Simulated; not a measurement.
# AgCl (001) on Rh(100): work function and capacitance, part 2 of 6

Aim: how a film of AgCl (001) changes the work function of Rh(100), and how thick it looks to a field.

Plane-wave DFT, LDA, built-in PAW.

So far, work function, upper face (eV): step 2 (the bare metal) 5.47.

## 3. Film on the metal, relaxed, 10 atoms, units 1

System of this step: 1 unit of AgCl (001) on Rh(100). The cell holds 10 atoms: 8 Rh, 1 Ag and 1 Cl. Cell: a = 3.924 Å, b = 3.924 Å, c = 26.117 Å, α = 90.0°, β = 90.0°, γ = 90.0°. Regions: metal, 8 atoms (8 Rh); film, 2 atoms (1 Ag and 1 Cl). Vacuum lies along c.

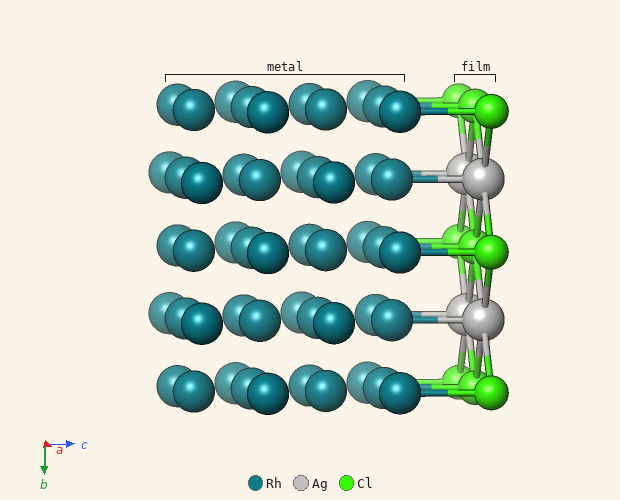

The cell of this step (rhodium blue, silver light grey, chlorine green). 2×2×1 cells are drawn. Some periodic images of atoms are drawn too.

The structure is relaxed first, because levels and dipoles at a surface follow the positions of the outer atoms.

File input.yaml:

```yaml
crystal:
  lattice:
    - [3.92444264, 0.0, 0.0]
    - [0.0, 3.92444264, 0.0]
    - [0.0, 0.0, 26.1169396411]
  atoms:
    - { symbol: Rh, position: [0.0, 0.5, 0.3446039285] }
    - { symbol: Rh, position: [0.5, 0.0, 0.3446039285] }
    - { symbol: Rh, position: [0.0, 0.0, 0.4155022256] }
    - { symbol: Rh, position: [0.5, 0.5, 0.4155022256] }
    - { symbol: Rh, position: [0.0, 0.5, 0.4864005228] }
    - { symbol: Rh, position: [0.5, 0.0, 0.4864005228] }
    - { symbol: Rh, position: [0.0, 0.0, 0.5572988199] }
    - { symbol: Rh, position: [0.5, 0.5, 0.5572988199] }
    - { symbol: Ag, position: [0.5, 0.5, 0.6553960715] }
    - { symbol: Cl, position: [0.0, 0.0, 0.6553960715] }
kpoints:
  mp_grid: { grid: [10, 10, 1] }
hamiltonian:
  xc: lda
scf:
  occupations: { method: fermi_dirac, width: 0.1 }
  convergence: { dr2_threshold: 1.0e-09 }
efield:
  axis: 3
  dipole_correction: true
  ramp_position: 0.97
  ramp_width: 0.06
relax:
  f_tol: 0.01
  max_steps: 90
  constraints: [{ sites: [0, 1, 2, 3] }]
output:
  write_potential: true
  write_density: true
  volumetric_format: npy
```

Run with:

```sh
dft run input.yaml --threads 4 --pin off --max-ram 12288MiB --backend cpu --events-out ev --progress --plain --runs-dir out
```

Numbers of over 12 decimals in the logs are rounded to 6 here.

Output:

```text
[...]
Crystal: 10 atoms, lattice volume = 402.234 Å³
Basis set: ecut = 420 eV, 7927 PW (Γ)
Bands: 98, of which v1, the nominal top of the filled ones, is band 81 counted from 1 (80 counted from 0)
Symmetry: 8 space group operations
[...]
k-points: 21 of 100
[...]
SCF iter   1: F=—  HF=-58726.155745 eV  |F-HF|=—  |Δ(HF+E_count)|=         —  Δρ=1.25e-2  dr2=4.91e0  ethr=1.77e-3  p=0.110 e·Å  D=4.93e-2 V/Å  ΔV_dip=-1.29 eV  dr2_dipole=1.68e0  V_vac-E_F(+/−)=3.77/5.06 eV  ⟨swp⟩=7.9  Hψ=9284  notcnv=0  defer=28
[...]
SCF iter  12: F=-58726.018972 eV  HF=-58726.018972 eV  |F-HF|=1.47e-9  |Δ(HF+E_count)|=   7.76e-9  Δρ=2.88e-7  dr2=8.56e-10  ethr=1.00e-12  p=0.093 e·Å  D=4.20e-2 V/Å  ΔV_dip=-1.10 eV  dr2_dipole=1.61e-10  V_vac-E_F(+/−)=4.34/5.43 eV  ⟨swp⟩=8.1  Hψ=12141  notcnv=0
SCF 1 converged in 12 iterations: F = -58726.018972 eV  dr2 = 8.56e-10
[...]
relax step   1: F+E_penalty+E_count = -58726.01897196 eV  Δ(F+E_penalty+E_count) = +0.000e0 eV  max|allowed force component| = 1.957e0 eV/Å  Δτ_max = 0.0000 Å  (12 SCF iters, accepted)
[...]
iter 1 solved again at ethr=1.32e-3 eV; its pass at ethr=3.10e-3 eV (dr2=2.14e0 eV) is discarded
[...]
SCF iter  12: F=-58726.239933 eV  HF=-58726.239933 eV  |F-HF|=4.73e-10  |Δ(HF+E_count)|=   5.10e-9  Δρ=1.07e-7  dr2=1.24e-10  ethr=1.00e-12  p=0.086 e·Å  D=3.87e-2 V/Å  ΔV_dip=-1.01 eV  dr2_dipole=2.61e-11  V_vac-E_F(+/−)=4.43/5.44 eV  ⟨swp⟩=7.2  Hψ=11115  notcnv=0
SCF 2 converged in 12 iterations: F = -58726.239933 eV  dr2 = 1.24e-10
relax step   2: F+E_penalty+E_count = -58726.23993251 eV  Δ(F+E_penalty+E_count) = -2.210e-1 eV  max|allowed force component| = 3.443e-1 eV/Å  Δτ_max = 0.1946 Å  (12 SCF iters, accepted)
[...]
SCF iter   1: F=—  HF=-58726.321349 eV  |F-HF|=—  |Δ(HF+E_count)|=         —  Δρ=8.33e-3  dr2=9.27e-1  ethr=7.66e-4  p=0.086 e·Å  D=3.87e-2 V/Å  ΔV_dip=-1.01 eV  dr2_dipole=2.57e-1  V_vac-E_F(+/−)=4.42/5.44 eV  ⟨swp⟩=1.2  Hψ=7037  notcnv=0  defer=51
[...]
eigensolver tolerance schedule: the retry pair's looser diagonalisation over-reported the residual by 0.34 of it (diagonalisation noise at 0.12 of the residual, at the tolerance the schedule requests for it); recorded, not acted on — ethr = c·dr2/N_el stays at c = 1.0e-1
[...]
SCF iter   2: F=—  HF=-58726.293901 eV  |F-HF|=—  |Δ(HF+E_count)|=   2.74e-2  Δρ=3.08e-3  dr2=9.11e-2  ethr=5.73e-4  p=0.091 e·Å  D=4.09e-2 V/Å  ΔV_dip=-1.07 eV  dr2_dipole=1.75e-2  V_vac-E_F(+/−)=4.37/5.44 eV  ⟨swp⟩=2.0  Hψ=2702  notcnv=0  defer=51
[...]
SCF iter  12: F=-58726.282704 eV  HF=-58726.282704 eV  |F-HF|=4.37e-10  |Δ(HF+E_count)|=  8.51e-10  Δρ=9.55e-8  dr2=1.53e-10  ethr=1.00e-12  p=0.092 e·Å  D=4.14e-2 V/Å  ΔV_dip=-1.08 eV  dr2_dipole=3.55e-11  V_vac-E_F(+/−)=4.35/5.43 eV  ⟨swp⟩=7.0  Hψ=10736  notcnv=0
SCF 3 converged in 12 iterations: F = -58726.282704 eV  dr2 = 1.53e-10
relax step   3: F+E_penalty+E_count = -58726.28270446 eV  Δ(F+E_penalty+E_count) = -4.277e-2 eV  max|allowed force component| = 2.783e-1 eV/Å  Δτ_max = 0.1617 Å  (12 SCF iters, accepted)
[...]
relax step   4: F+E_penalty+E_count = -58726.28787386 eV  Δ(F+E_penalty+E_count) = -5.169e-3 eV  max|allowed force component| = 5.016e-2 eV/Å  Δτ_max = 0.0304 Å  (10 SCF iters, accepted)
SCF iter   1: F=—  HF=-58726.287468 eV  |F-HF|=—  |Δ(HF+E_count)|=         —  Δρ=2.77e-4  dr2=3.75e-4  ethr=2.14e-6  p=0.095 e·Å  D=4.28e-2 V/Å  ΔV_dip=-1.12 eV  dr2_dipole=7.21e-6  V_vac-E_F(+/−)=4.31/5.43 eV  ⟨swp⟩=2.0  Hψ=3557  notcnv=0  defer=54
[...]
SCF iter   8: F=-58726.288021 eV  HF=-58726.288021 eV  |F-HF|=1.67e-10  |Δ(HF+E_count)|=   2.11e-9  Δρ=1.74e-7  dr2=2.24e-10  ethr=1.00e-12  p=0.096 e·Å  D=4.32e-2 V/Å  ΔV_dip=-1.13 eV  dr2_dipole=1.94e-11  V_vac-E_F(+/−)=4.30/5.43 eV  ⟨swp⟩=8.0  Hψ=12022  notcnv=0
SCF 5 converged in 8 iterations: F = -58726.288021 eV  dr2 = 2.24e-10
relax step   5: F+E_penalty+E_count = -58726.28802101 eV  Δ(F+E_penalty+E_count) = -1.472e-4 eV  max|allowed force component| = 1.480e-3 eV/Å  Δτ_max = 0.0042 Å  (8 SCF iters, accepted)
NSCF: frozen V_eff on 21 k-points
[...]
SCF converged after 8 iterations
Free energy (F): -58726.288021 eV
[...]
Internal energy: -58725.776074 eV  (E = F + TS)
E sigma→0 (E₀):  -58726.032047 eV
Entropy (-TS):   -0.511947 eV (-51.195 meV/atom)
Fermi energy:    3.939730 eV
Dipole field:    D = 0.043161 V/Å  (p = 0.095941 e·Å, saw-weighted, corrected)
Work function:   Φ+ = 4.3033 eV   Φ− = 5.4305 eV
[...]
--- Forces (eV/Å), atoms counted from 1 ---
  atom   1  Rh     0.00000000     0.00000000     1.09047442
  atom   2  Rh     0.00000000    -0.00000000     1.09047442
  atom   3  Rh    -0.00000000    -0.00000000    -1.11612802
  atom   4  Rh    -0.00000000     0.00000000    -1.06391873
  atom   5  Rh    -0.00000000     0.00000000    -0.00055941
  atom   6  Rh     0.00000000     0.00000000    -0.00055941
  atom   7  Rh     0.00000000     0.00000000     0.00147974
  atom   8  Rh     0.00000000    -0.00000000     0.00045634
  atom   9  Ag    -0.00000000     0.00000000    -0.00088591
  atom  10  Cl    -0.00000000     0.00000000    -0.00099396
  max |Σ_I F_I| component: 1.60e-4 eV/Å
--- Band table (eV; the first three rows and the last of 21) ---
  k-point 0: bands = [... 77 lower, 4.1496, 4.1496, 4.1820, 4.2890, 4.4351, 4.5359, 4.5988, 4.6344, ... 13 higher]
  k-point 1: bands = [... 77 lower, 4.0231, 4.0434, 4.1612, 4.2348, 4.2500, 4.4435, 4.4525, 4.5372, ... 13 higher]
  k-point 2: bands = [... 77 lower, 3.6733, 3.7259, 3.8086, 4.0263, 4.1108, 4.1442, 4.2514, 4.4632, ... 13 higher]
  k-point 20: bands = [... 77 lower, 3.6677, 3.6677, 3.7956, 3.8575, 4.4843, 4.4979, 4.4979, 4.6551, ... 13 higher]
--- Relaxed structure (5 steps of the walk, 5 accepted, 0 SCFs on fresh bases) ---
  F+E_penalty+E_count = -58726.28802101 eV   max|allowed force component| = 1.480e-3 eV/Å
  atoms:
    - { symbol: Rh, position: [0.0, 0.500000, 0.344604] }
    - { symbol: Rh, position: [0.500000, 0.0, 0.344604] }
    - { symbol: Rh, position: [0.0, 0.0, 0.415502] }
    - { symbol: Rh, position: [0.500000, 0.500000, 0.415502] }
    - { symbol: Rh, position: [-2.3481461903544696e-18, 0.500000, 0.484584] }
    - { symbol: Rh, position: [0.500000, 0, 0.484584] }
    - { symbol: Rh, position: [-3.671489691694852e-18, 0, 0.554459] }
    - { symbol: Rh, position: [0.500000, 0.500000, 0.547365] }
    - { symbol: Ag, position: [0.500000, 0.500000, 0.646171] }
    - { symbol: Cl, position: [-9.900839604813904e-18, 0.0, 0.647739] }
```

It took 2.5 min on 4 threads of Arm Neoverse V1, shared host; peak memory 1.4 GiB.

This run has no spin polarisation, although Rh can carry a moment.

The steps of the relaxation:

| step | energy less that of the first step (eV) | largest force component (eV/Å) |
| --- | --- | --- |
| 1 | 0.0000 | 1.9571 |
| 2 | -0.2210 | 0.3443 |
| 3 | -0.2637 | 0.2783 |
| 4 | -0.2689 | 0.0502 |
| 5 | -0.2690 | 0.0015 |

Forces are held to the 8 operations that the run works with; a distortion that breaks them can't arise in this run.

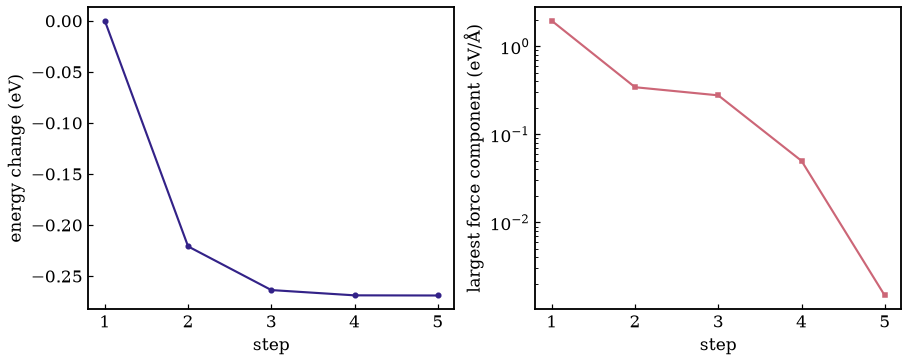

Energy and largest force along the relaxation.

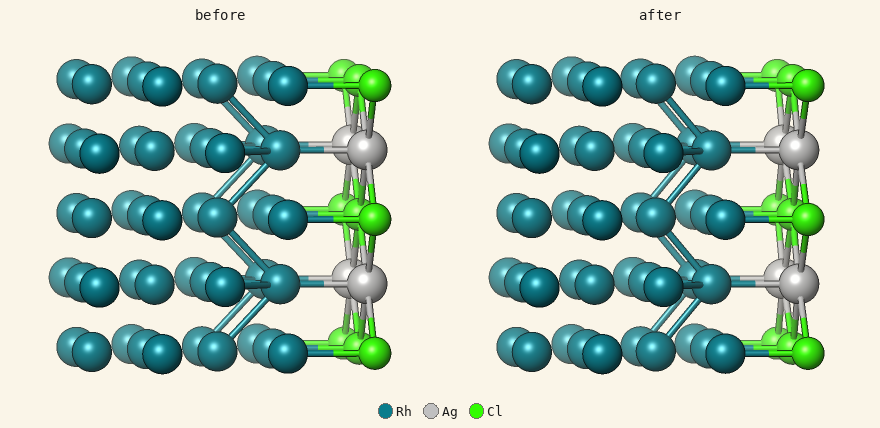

Before and after, at one scale.

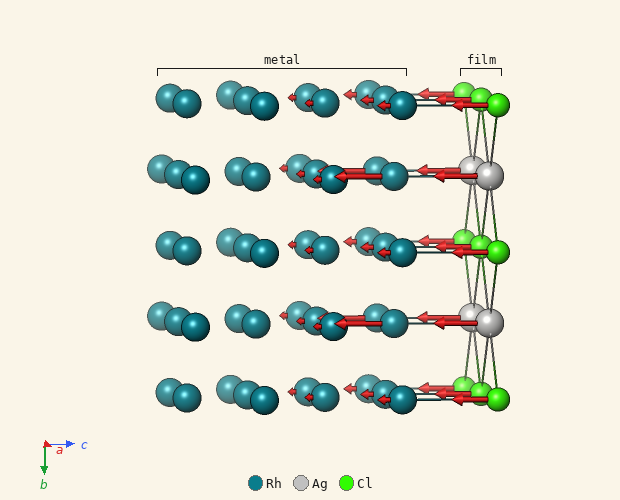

Displacements in the relaxation, exaggerated; the longest in the cell stands for 0.26 Å. 2×2×1 cells are drawn. Some periodic images of atoms are drawn too.

The atoms that moved most (Å):

```csv
atom,dx,dy,dz,length
Rh8,0.000,0.000,-0.259,0.259
Ag9,0.000,0.000,-0.241,0.241
Cl10,0.000,0.000,-0.200,0.200
Rh7,0.000,0.000,-0.074,0.074
Rh5,0.000,0.000,-0.047,0.047
Rh6,0.000,0.000,-0.047,0.047
```

The relaxed structure:

```cif
data_structure
_symmetry_space_group_name_H-M 'P 1'
_symmetry_Int_Tables_number 1
_cell_length_a 3.9244
_cell_length_b 3.9244
_cell_length_c 26.1169
_cell_angle_alpha 90.000
_cell_angle_beta 90.000
_cell_angle_gamma 90.000
_cell_volume 402.23
loop_
_atom_site_label
_atom_site_type_symbol
_atom_site_fract_x
_atom_site_fract_y
_atom_site_fract_z
_atom_site_occupancy
Rh1 Rh 0.00000 0.50000 0.34460 1
Rh2 Rh 0.50000 0.00000 0.34460 1
Rh3 Rh 0.00000 0.00000 0.41550 1
Rh4 Rh 0.50000 0.50000 0.41550 1
Rh5 Rh 0.00000 0.50000 0.48458 1
Rh6 Rh 0.50000 0.00000 0.48458 1
Rh7 Rh 0.00000 0.00000 0.55446 1
Rh8 Rh 0.50000 0.50000 0.54737 1
Ag9 Ag 0.50000 0.50000 0.64617 1
Cl10 Cl 0.00000 0.00000 0.64774 1
```

Numbers from this step:

```
energy at zero smearing        : -58726.0320 eV
work function, upper face      : 4.303 eV
work function, lower face      : 5.430 eV
dipole along the normal        : 0.09594 e·Å
step between the vacuum levels : -1.127 eV
```

Running mean over 1.852 and then 2.775 Å of the planar mean; the ramp of the sawtooth is left out. The electron's electrostatic potential energy less the Fermi level by z:

```csv
z (Å),electron's electrostatic potential energy less the Fermi level (eV)
4,5.43
6,5.19
8,-3.07
10,-11.9
12,-12.9
14,-11.6
16,-5.29
18,-0.465
20,4.21
22,4.30
```

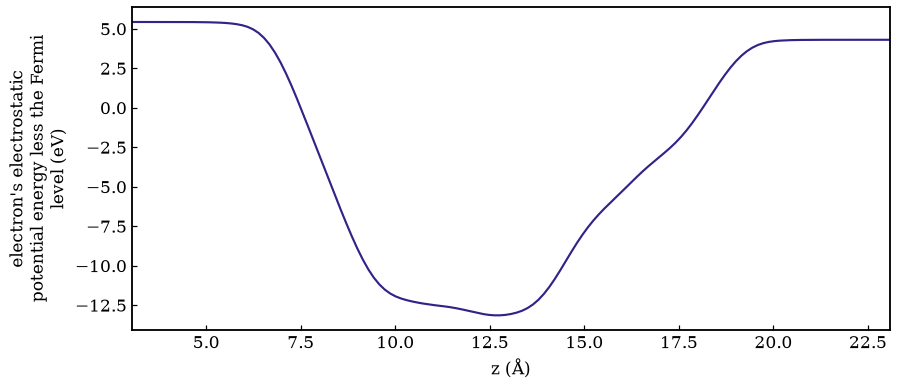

Electron's electrostatic potential energy less the Fermi level, plotted against z.

The relaxation took 5 steps and lowered the energy by 0.27 eV; the largest force on the free atoms ends at 0.0015 eV/Å.

The work function is now 4.30 eV, -1.17 eV from the bare metal.

## 4. Atoms held, 10 atoms, units 1, field 0.1 V/Å

A sawtooth potential applies the field, turning back in the middle of the vacuum. With the dipole correction the typed value is the field outside the slab. The induced dipole is small, so the SCF threshold is tight.

File input.yaml:

```yaml
crystal:
  lattice:
    - [3.92444264, 0.0, 0.0]
    - [0.0, 3.92444264, 0.0]
    - [0.0, 0.0, 26.1169396411]
  atoms:
    - { symbol: Rh, position: [0.0, 0.5, 0.3446039285] }
    - { symbol: Rh, position: [0.5, 0.0, 0.3446039285] }
    - { symbol: Rh, position: [0.0, 0.0, 0.4155022256] }
    - { symbol: Rh, position: [0.5, 0.5, 0.4155022256] }
    - { symbol: Rh, position: [0.0, 0.5, 0.4845844529] }
    - { symbol: Rh, position: [0.5, 0.0, 0.4845844529] }
    - { symbol: Rh, position: [0.0, 0.0, 0.5544592685] }
    - { symbol: Rh, position: [0.5, 0.5, 0.5473650056] }
    - { symbol: Ag, position: [0.5, 0.5, 0.6461711001] }
    - { symbol: Cl, position: [0.0, 0.0, 0.6477387048] }
kpoints:
  mp_grid: { grid: [10, 10, 1] }
hamiltonian:
  xc: lda
scf:
  occupations: { method: fermi_dirac, width: 0.1 }
  convergence: { dr2_threshold: 1.0e-10 }
efield:
  axis: 3
  dipole_correction: true
  ramp_position: 0.9582
  ramp_width: 0.0755
  amplitude: 0.1
output:
  write_potential: true
  write_density: true
  volumetric_format: npy
```

Output:

```text
[...]
Crystal: 10 atoms, lattice volume = 402.234 Å³
Basis set: ecut = 420 eV, 7927 PW (Γ)
Bands: 98, of which v1, the nominal top of the filled ones, is band 81 counted from 1 (80 counted from 0)
Symmetry: 8 space group operations
[...]
k-points: 21 of 100
[...]
SCF iter   1: F=—  HF=-58731.466566 eV  |F-HF|=—  |Δ(HF+E_count)|=         —  Δρ=6.06e-2  dr2=2.12e1  ethr=3.10e-3  p=0.090 e·Å  D=4.05e-2 V/Å  ΔV_dip=-1.06 eV  dr2_dipole=1.83e0  V_vac-E_F(+/−)=6.61/5.32 eV  ⟨swp⟩=8.5  Hψ=9310  notcnv=0  defer=28
[...]
SCF iter  15: F=-58726.302139 eV  HF=-58726.302139 eV  |F-HF|=1.46e-10  |Δ(HF+E_count)|=  1.46e-10  Δρ=3.56e-8  dr2=1.18e-11  ethr=1.00e-12  p=0.186 e·Å  D=8.39e-2 V/Å  ΔV_dip=-2.19 eV  dr2_dipole=8.21e-13  V_vac-E_F(+/−)=4.94/4.78 eV  ⟨swp⟩=2.0  Hψ=3841  notcnv=0
SCF 1 converged in 15 iterations: F = -58726.302139 eV  dr2 = 1.18e-11
[...]
SCF converged after 15 iterations
Free energy (F): -58726.302139 eV
[...]
Internal energy: -58725.790178 eV  (E = F + TS)
E sigma→0 (E₀):  -58726.046159 eV
Entropy (-TS):   -0.511961 eV (-51.196 meV/atom)
Fermi energy:    3.917853 eV
Dipole field:    D = 0.083862 V/Å  (p = 0.186415 e·Å, saw-weighted, corrected)
Work function:   not extracted (applied field tilts the vacuum); planar V_es + V_field profile in the machine report
[...]
--- Band table (eV; the first three rows and the last of 21) ---
  k-point 0: bands = [... 77 lower, 4.1278, 4.1278, 4.1598, 4.2668, 4.4130, 4.5140, 4.5774, 4.6125, ... 13 higher]
  k-point 1: bands = [... 77 lower, 4.0014, 4.0215, 4.1397, 4.2136, 4.2280, 4.4219, 4.4299, 4.5193, ... 13 higher]
  k-point 2: bands = [... 77 lower, 3.6511, 3.7037, 3.7864, 4.0047, 4.0895, 4.1224, 4.2284, 4.4413, ... 13 higher]
  k-point 20: bands = [... 77 lower, 3.6455, 3.6455, 3.7736, 3.8355, 4.4624, 4.4761, 4.4761, 4.6332, ... 13 higher]
```

The job ended after 51 s (4 threads; peak memory 1.6 GiB; 3.3 min of CPU time).

This step gave:

```
energy at zero smearing : -58726.0462 eV
dipole along the normal : 0.1864 e·Å
```

The dipole is 0.186 e·Å.

## 5. Atoms held, 10 atoms, units 1, field -0.1 V/Å

input.yaml, as its differences from that of step 4:

```diff
@@ -28,3 +28,3 @@
   ramp_width: 0.0755
-  amplitude: 0.1
+  amplitude: -0.1
 output:
```

Output:

```text
[...]
Crystal: 10 atoms, lattice volume = 402.234 Å³
Basis set: ecut = 420 eV, 7927 PW (Γ)
Bands: 98, of which v1, the nominal top of the filled ones, is band 81 counted from 1 (80 counted from 0)
Symmetry: 8 space group operations
[...]
k-points: 21 of 100
[...]
SCF iter   1: F=—  HF=-58731.451646 eV  |F-HF|=—  |Δ(HF+E_count)|=         —  Δρ=6.04e-2  dr2=2.09e1  ethr=3.10e-3  p=-0.090 e·Å  D=-4.06e-2 V/Å  ΔV_dip=1.06 eV  dr2_dipole=1.61e0  V_vac-E_F(+/−)=5.29/6.59 eV  ⟨swp⟩=8.4  Hψ=9240  notcnv=0  defer=27
[...]
SCF iter  14: F=-58726.282950 eV  HF=-58726.282950 eV  |F-HF|=1.02e-10  |Δ(HF+E_count)|=  4.07e-10  Δρ=8.83e-8  dr2=8.92e-11  ethr=1.00e-12  p=0.005 e·Å  D=2.45e-3 V/Å  ΔV_dip=-0.06 eV  dr2_dipole=8.73e-12  V_vac-E_F(+/−)=3.60/6.02 eV  ⟨swp⟩=13.3  Hψ=6753  notcnv=0
SCF 1 converged in 14 iterations: F = -58726.282950 eV  dr2 = 8.92e-11
[...]
SCF converged after 14 iterations
Free energy (F): -58726.282950 eV
[...]
Internal energy: -58725.770999 eV  (E = F + TS)
E sigma→0 (E₀):  -58726.026975 eV
Entropy (-TS):   -0.511951 eV (-51.195 meV/atom)
Fermi energy:    3.951210 eV
Dipole field:    D = 0.002450 V/Å  (p = 0.005447 e·Å, saw-weighted, corrected)
Work function:   not extracted (applied field tilts the vacuum); planar V_es + V_field profile in the machine report
[...]
--- Band table (eV; the first three rows and the last of 21) ---
  k-point 0: bands = [... 77 lower, 4.1610, 4.1610, 4.1939, 4.3007, 4.4468, 4.5474, 4.6098, 4.6458, ... 13 higher]
  k-point 1: bands = [... 77 lower, 4.0345, 4.0550, 4.1721, 4.2455, 4.2617, 4.4546, 4.4646, 4.5439, ... 13 higher]
  k-point 2: bands = [... 77 lower, 3.6852, 3.7378, 3.8204, 4.0376, 4.1218, 4.1556, 4.2640, 4.4747, ... 13 higher]
  k-point 20: bands = [... 77 lower, 3.6794, 3.6794, 3.8072, 3.8691, 4.4957, 4.5094, 4.5094, 4.6666, ... 13 higher]
```

Wall time 48 s (4 threads); peak memory 1.6 GiB.

This step gave:

* energy at zero smearing: -58726.0270 eV
* dipole along the normal: 0.005447 e·Å

The dipole is 0.00545 e·Å.

[end of part 2 of 6]

[Logs are printed without paths, hosts, clocks, repeated set-up lines and the standing remarks that a program may print on its own settings, such as how far it seeks lower states.]

[Hosts, paths, dates, database ids (printed as entryN), source tags and the programs' standing remarks are cut or masked in the printed files.]

[Maps of the electrostatic potential energy from the program leave out the sawtooth potential of an applied field or a dipole correction, so their vacuum need not be flat; planar profiles and work functions include it.]
